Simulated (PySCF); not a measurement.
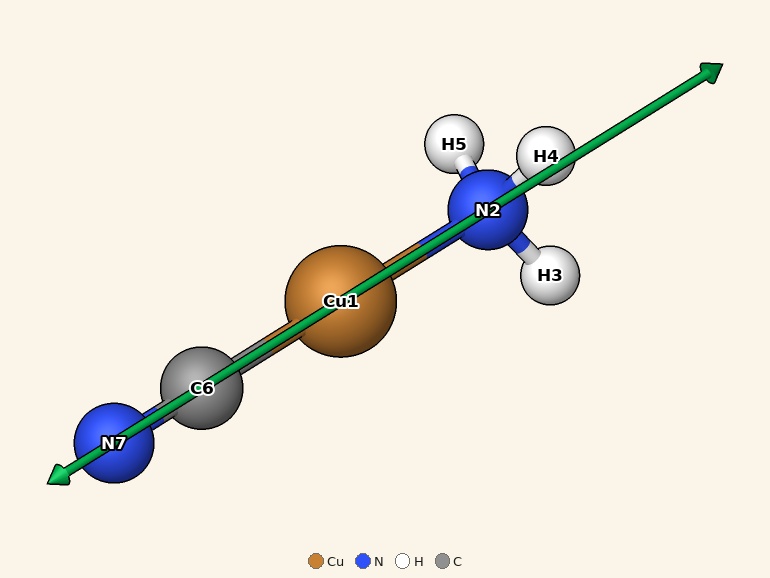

The double arrow shows the direction of the transition dipole to excited singlet state 13 (its length means nothing). The species is neutral and a spin singlet. The computed structure is the end point of a PBE0-D3(BJ)/def2-SVP optimisation. No frequency run is at hand to confirm it as a minimum. Method: TDDFT PBE0/def2-SVPD, vertical, gas phase, core orbitals frozen in the response (PySCF 2.14.0).

How is the transition polarised?

Answer. Nearly parallel to the Cu1–N2 bond.

Where does the transition lie, and how strong is it?

Answer. 6.38 eV (194 nm), oscillator strength 0.024, of mixed character, with the largest part HOMO−5 → LUMO (weight 0.45); transition dipole 1.00 D.

Time and hardware: the TDDFT PBE0/def2-SVPD run behind this (7 atoms in its input) took 13 s of wall time on one thread (processor not recorded).
